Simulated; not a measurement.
# Layer-resolved density of states of K/W(100)

The density of states of K/W(100), projected onto the atoms of each layer (PBE, 6 × 6 k-points in the plane). Symbols along the top name the layers, the dashed line is the Fermi level. The brightest or darkest 1 % of values share one colour.

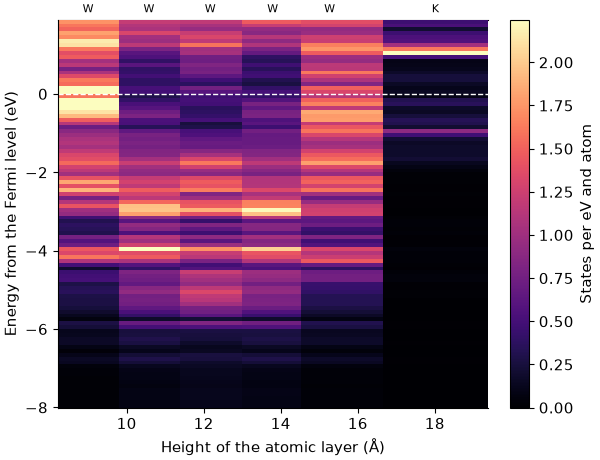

Within 1 eV of the Fermi level the W layer at 9.0 Å has the most states, 1.56 per eV and atom, and the K layer at 18.0 Å (one atom a cell, where full layers have four) the fewest, 0.25. There is one K atom to 39.9 Å² of surface. K sits on the upper face alone, in hollows; whether it would rather sit elsewhere isn't told here. The lower face is bare. Only some of the empty bands were computed, so the map stops below the last of them and may lack states near its top. Spin–orbit coupling is left out.

Cost of the run (relaxation of atoms and DOS, PBE, KW20, 21 atoms, k-mesh 6×6×1, cutoff 420 eV): 10 min of wall time on 4 threads of Arm Neoverse V1, shared host.
